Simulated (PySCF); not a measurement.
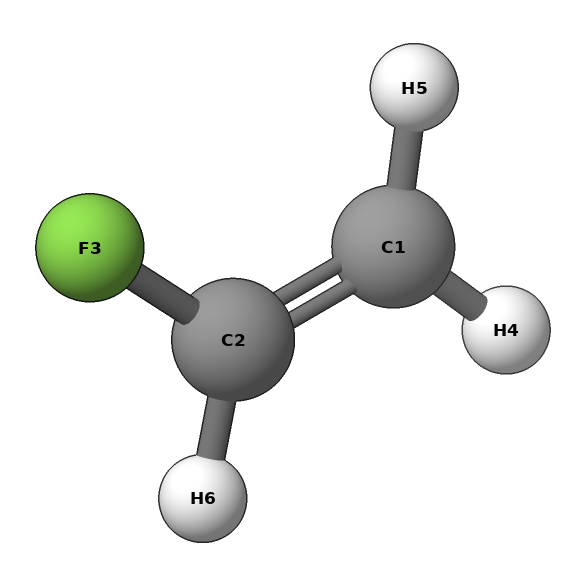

The geometry was computed by an optimisation with PBE0-D3(BJ)/def2-SVP. No frequency run is at hand to confirm it as a minimum. Method: delta-SCF UKS HF, pcX-2 on the ionised atom, pcseg-1 elsewhere, spin-free X2C (PySCF 2.14.0).

Give the core-electron binding energies (to vacuum) of C1 1s, C2 1s, F3 1s.

```json
{"atom": "C1", "level": "1s", "binding energy (eV)": "290.7"}
{"atom": "C2", "level": "1s", "binding energy (eV)": "293.1"}
{"atom": "F3", "level": "1s", "binding energy (eV)": "692.4"}
```

The PySCF run behind this (6 atoms in its input) took 3.7 s on one thread of Arm Neoverse N1, with a peak memory of 0.34 GiB. The host was shared with other jobs.
